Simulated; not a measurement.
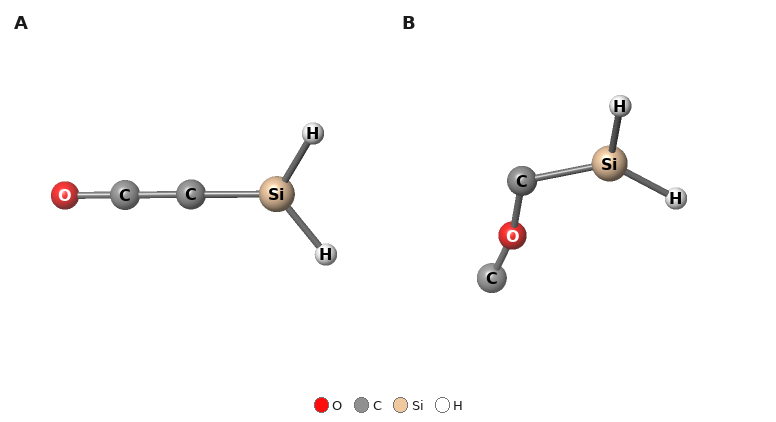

2 stationary structures of one formula. Geometries: PBE0-D4/def2-TZVP. Electronic energies: RHF-CCSD(T) (frozen core)/def2-TZVPP, without zero-point energy. No frequency run is at hand to confirm each as a minimum.

**Which is lowest in energy, and by how much?**

A is lowest; B lies 106.9 kcal/mol above it (Cs).

Run times: of two timed runs behind this (CCSD(T)/def2-TZVPP), the shorter needed 30 s of wall time and the longer 32 s, on 2 threads of Arm Neoverse V1. Shared hosts; development build.
